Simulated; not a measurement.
# How the conductance of Cu/BN/Ni changes with thickness, part 2 of 7

Wanted: T(E), the conductance and its decay constant for Cu/BN/Ni. The lower electrode is Cu fcc(111), the upper one Ni fcc(111); the barrier is BN wurtzite(0001) (whole bilayers). In the first transport cell, after relaxation, the nearest pair of electrode and barrier is Cu–N at 2.00 Å, along the normal, at the lower face and Ni–N at 2.24 Å, along the normal, at the upper one. All share a net of side 2.567 Å, which strains the lower electrode by +0.0 %, the upper one by +3.1 % and the barrier by +0.3 %, against typed lattice constants near PBE's. The first steps treat the bulk electrodes alone.

PBE DFT, plane waves, PAW files (the session's first sound run).

So far. Step 2 (The strained electrode, electrode Cu fcc(111), spin …): Little changed from the start: no atom moved by 0.005 Å and no cell edge by 0.1 %.

**3. Layer spacing of the electrode, electrode Ni fcc(111), spin collinear**

System of this step: Ni. It takes space group R-3m (No. 166, trigonal). The conventional cell has a = 2.567 Å, b = 2.567 Å, c = 5.963 Å, α = 90.00°, β = 90.00°, γ = 120.00°. Ni has 12 Ni at 2.48 to 2.57 Å nearest.

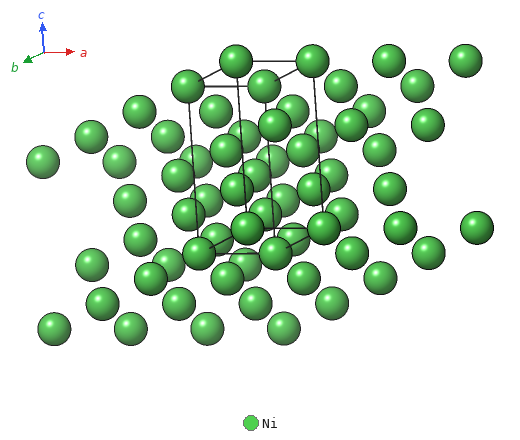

The cell of this step (nickel green). 3×4×1 cells are drawn. Some periodic images of atoms are drawn too.

The electrode is held to the junction's net and relaxed along the normal; its spacing is used for the ideal lead layers.

input.yaml reads:

```yaml
crystal:
  lattice:
    - [2.567, 0.0, 0.0]
    - [-1.2835, 2.2230872115, 0.0]
    - [0.0, 0.0, 5.9631039137]
  atoms:
    - { symbol: Ni, position: [0.0, 0.0, 0.0], spin: 0.7 }
    - { symbol: Ni, position: [0.3333333333, 0.6666666667, 0.3333333333], spin: 0.7 }
    - { symbol: Ni, position: [0.6666666667, 0.3333333333, 0.6666666667], spin: 0.7 }
magnetization:
  spin_polarized: true
kpoints:
  mp_grid: { grid: [18, 18, 5] }
scf:
  occupations: { method: fermi_dirac, width: 0.1 }
  max_iter: 150
hamiltonian:
  xc: pbe
relax:
  f_tol: 0.01
  max_steps: 40
  cell: { fix: [a, b, angles] }
```

Command:

```console
> dft run input.yaml --threads 4 --pin off --max-ram 12288MiB --backend cpu --events-out ev --progress --plain --runs-dir out
```

Numbers of over 12 decimals in the logs are rounded to 6 here.

The log of the run:

```text
[...]
Crystal: 3 atoms, lattice volume = 34.029 Å³
Basis set: ecut = 420 eV, 661 PW (Γ), exchange–correlation on 36×36×80 points (8 copies of the dense FFT grid, shifted against one another)
Bands: 34, of which v1, the nominal top of the filled ones, is band 27 counted from 1 (26 counted from 0)
Symmetry: 36 space group operations
[...]
k-points: 165 of 1620
[...]
Starting moments: Σ|m| = 2.1 μB on 3 of 3 sites
[...]
SCF iter   1: F=—  HF=-17516.759482 eV  |F-HF|=—  |Δ(HF+E_count)|=         —  Δρ=5.99e-2 (↑1.39e-2 ↓5.99e-2)  dr2=1.09e0  dr2_m=1.80e-1  M=2.197 μB ∫|m|=2.319 μB  β_m=0.30  ethr=2.02e-3  ⟨swp⟩=1.0  Hψ=49789  notcnv=0
[...]
spin=Collinear: Kerker preconditioning applied to the charge; magnetization (m = ρ↑ − ρ↓) channel mixes plain (no charge-response kernel on spin).
SCF iter   2: F=—  HF=-17516.792871 eV  |F-HF|=—  |Δ(HF+E_count)|=   3.34e-2  Δρ=2.63e-2 (↑2.63e-2 ↓1.52e-2)  dr2=4.61e-2  dr2_m=9.71e-2  M=2.166 μB ∫|m|=2.324 μB  β_m=0.31  ethr=2.02e-3  ⟨swp⟩=2.0  Hψ=17384  notcnv=0
[...]
SCF iter  12: F=-17519.170895 eV  HF=-17519.170895 eV  |F-HF|=5.46e-11  |Δ(HF+E_count)|=   9.61e-9  Δρ=1.71e-6 (↑7.81e-7 ↓1.71e-6)  dr2=4.58e-10  dr2_m=1.13e-10  M=1.909 μB ∫|m|=2.186 μB  ethr=3.53e-11  ⟨swp⟩=2.3  Hψ=38862  notcnv=0
SCF 1 converged in 12 iterations: F = -17519.170895 eV  dr2 = 4.58e-10
[...]
relax step   1: F+E_penalty+E_count = -17519.17089488 eV  Δ(F+E_penalty+E_count) = +0.000e0 eV  max|allowed force component| = 1.428e-27 eV/Å  Δτ_max = 0.0000 Å  P = -6.415 GPa  Ω = 34.029 Å³  fix = [a, b, alpha, beta, gamma]  reactions: a -10.329, b -10.329 GPa  (12 SCF iters, dr2 threshold 1.00e-7 eV, accepted)
Crystal: 3 atoms, lattice volume = 34.091 Å³
Basis set: ecut = 420 eV, 685 PW (Γ), exchange–correlation on 36×36×80 points (8 copies of the dense FFT grid, shifted against one another)
[...]
Starting moments: Σ|m| = 2.1 μB on 3 of 3 sites; this step starts from the density that it was given
[...]
SCF iter   7: F=-17519.171292 eV  HF=-17519.171292 eV  |F-HF|=8.12e-8  |Δ(HF+E_count)|=   2.32e-8  Δρ=1.53e-5 (↑7.33e-6 ↓1.53e-5)  dr2=1.02e-7  dr2_m=5.80e-9  M=1.911 μB ∫|m|=2.189 μB  ethr=2.03e-11  ⟨swp⟩=2.0  Hψ=38325  notcnv=0
SCF 2 converged in 7 iterations: F = -17519.171292 eV  dr2 = 1.02e-7
relax step   2: F+E_penalty+E_count = -17519.17129213 eV  Δ(F+E_penalty+E_count) = -3.973e-4 eV  max|allowed force component| = 6.005e-27 eV/Å  Δτ_max = 0.0000 Å  P = -6.741 GPa  Ω = 34.091 Å³  energy of the carried Pulay correction = -2.144e-5 eV  fix = [a, b, alpha, beta, gamma]  reactions: a -10.503, b -10.503 GPa  (7 SCF iters, dr2 threshold 3.00e-7 eV, accepted)
Crystal: 3 atoms, lattice volume = 34.167 Å³
Basis set: ecut = 420 eV, 687 PW (Γ), exchange–correlation on 36×36×80 points (8 copies of the dense FFT grid, shifted against one another)
[...]
SCF iter   7: F=-17519.171452 eV  HF=-17519.171452 eV  |F-HF|=9.77e-8  |Δ(HF+E_count)|=   2.95e-8  Δρ=1.69e-5 (↑8.13e-6 ↓1.69e-5)  dr2=1.23e-7  dr2_m=7.06e-9  M=1.913 μB ∫|m|=2.192 μB  ethr=3.15e-11  ⟨swp⟩=2.0  Hψ=38096  notcnv=0
SCF 3 converged in 7 iterations: F = -17519.171452 eV  dr2 = 1.23e-7
relax step   3: F+E_penalty+E_count = -17519.17145237 eV  Δ(F+E_penalty+E_count) = -1.602e-4 eV  max|allowed force component| = 4.484e-27 eV/Å  Δτ_max = 0.0000 Å  P = -7.143 GPa  Ω = 34.167 Å³  energy of the carried Pulay correction = -4.807e-5 eV  fix = [a, b, alpha, beta, gamma]  reactions: a -10.719, b -10.719 GPa  (7 SCF iters, dr2 threshold 3.00e-7 eV, accepted)
Basis set: ecut = 420 eV, 687 PW (Γ), exchange–correlation on 36×36×90 points (8 copies of the dense FFT grid, shifted against one another)
[...]
SCF iter   8: F=-17519.171498 eV  HF=-17519.171498 eV  |F-HF|=7.28e-12  |Δ(HF+E_count)|=  3.64e-12  Δρ=9.83e-9 (↑3.99e-9 ↓9.83e-9)  dr2=1.67e-14  dr2_m=5.14e-15  M=1.913 μB ∫|m|=2.192 μB  ethr=1.00e-12  ⟨swp⟩=3.8  Hψ=42958  notcnv=0
SCF 4 converged in 8 iterations: F = -17519.171498 eV  dr2 = 1.67e-14
relax step   4: F+E_penalty+E_count = -17519.17149836 eV  Δ(F+E_penalty+E_count) = -4.599e-5 eV  max|allowed force component| = 3.445e-29 eV/Å  Δτ_max = 0.0000 Å  P = -7.148 GPa  Ω = 34.167 Å³  fix = [a, b, alpha, beta, gamma]  reactions: a -10.723, b -10.723 GPa  stress off target by 1.92e-3 GPa on what of the cell is left free  SCF on the basis re-selected at this cell (its energy is not comparable with the rows above)  (8 SCF iters)
basis re-selected at this cell: Δ(F+E_penalty+E_count) = -4.599e-5 eV, ΔP = -0.006 GPa vs the last step (what re-selecting the basis moved, of the pressure what is left beyond the Pulay correction that the steps carried, after the strain that the cell walked since its last selection, with what the two solves' SCF thresholds leave and, on support functions, any second-order correction that the steps lacked; it is no measure of the basis error at this ecutwfc). The dense FFT grid was sized anew with the basis: this SCF ran on 18×18×45 points, the steps before it on 18×18×40, so part of this shift can come from that change (see relax.cell in the input reference). [rest of the remark cut]
SCF converged after 8 iterations
Magnetization: 1.9133 μB (27.9566 up, 26.0434 down)
Absolute magnetization: 2.1947 μB (∫|ρ↑−ρ↓|, with the PAW one-centre terms)
[...]
Per-site moments (μB) at R_I (Å): [(0.678712, 1.025412), (0.678712, 1.025412), (0.678712, 1.025412)]
Free energy (F): -17519.171498 eV
[...]
Internal energy: -17519.004492 eV  (E = F + TS)
E sigma→0 (E₀):  -17519.087995 eV
Entropy (-TS):   -0.167006 eV (-55.669 meV/atom)
Fermi energy:    17.155293 eV
[...]
--- Stress (GPa, compression-positive) ---
      -10.723408       0.000000      -0.000000
        0.000000     -10.723408       0.000000
       -0.000000       0.000000       0.001919
  P = ⅓ Tr σ = -7.1483 GPa (-71.483 kbar)
--- Relaxed structure (3 steps of the walk, 3 accepted, 1 SCFs on fresh bases) ---
[...]
cell:  # Å, volume = 34.1669 Å³
    - [2.567000, 0, 0]
    - [-1.283500, 2.223087, 0]
    - [0, 0, 5.987191]
  atoms:
    - { symbol: Ni, position: [0, 0, 0] }
    - { symbol: Ni, position: [0.333333, 0.666667, 0.333333] }
    - { symbol: Ni, position: [0.666667, 0.333333, 0.666667] }
```

It took 19 s on 4 threads of Arm Neoverse V2, shared host; peak memory 0.57 GiB; 71 s of CPU time.

The steps of the relaxation:

```tsv
step	energy less that of the first step (eV)	largest force component (eV/Å)	pressure (GPa)	volume (Å³)
1	0.0000	0.0000	-6.42	34.03
2	-0.0004	0.0000	-6.74	34.09
3	-0.0006	0.0000	-7.14	34.17
4*	-0.0006	0.0000	-7.15	34.17
```

Relaxation steps marked * repeat the geometry before them on a plane-wave basis chosen anew for their cell, so energy and pressure can jump there.

Forces are held to the 36 operations that the run works with; a distortion that breaks them can't arise in this run.

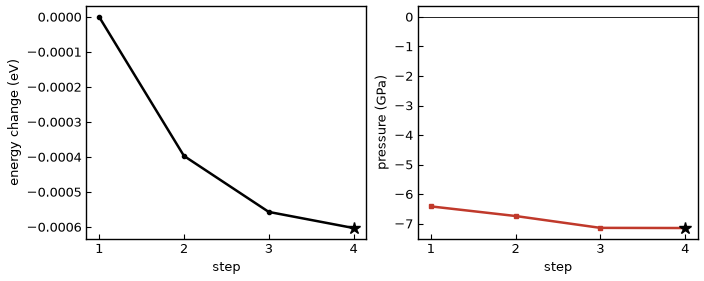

Energy and pressure along the relaxation. Stars mark steps on a basis chosen anew.

```tsv
conventional cell, symmetrised	before	after	change
a (Å)	2.567	2.567	-0.0 %
b (Å)	2.567	2.567	-0.0 %
c (Å)	5.963	5.987	+0.4 %
volume (Å³/atom)	11.34	11.39	+0.4 %
```

The relaxed structure:

```xyz
3
Lattice="2.5670 0.0000 0.0000 -1.2835 2.2231 0.0000 0.0000 0.0000 5.9872" Properties=species:S:1:pos:R:3 pbc="T T T"
Ni    0.0000    0.0000    0.0000
Ni    0.0000    1.4821    1.9957
Ni    1.2835    0.7410    3.9915
```

This step gave:

```yaml
free_energy: -17519.1715 eV
fermi_energy: 17.16 eV
magnetization: 1.913 μB
absolute_magnetization: 2.195 μB
pressure: -7.148 GPa
```

(Continued in part 3 of 7.)

[Logs are printed without paths, hosts, clocks, repeated set-up lines and the standing remarks that a program may print on its own settings, such as how far it seeks lower states.]

[Hosts, paths, dates, database ids (printed as entryN), source tags and the programs' standing remarks are cut or masked in the printed files.]
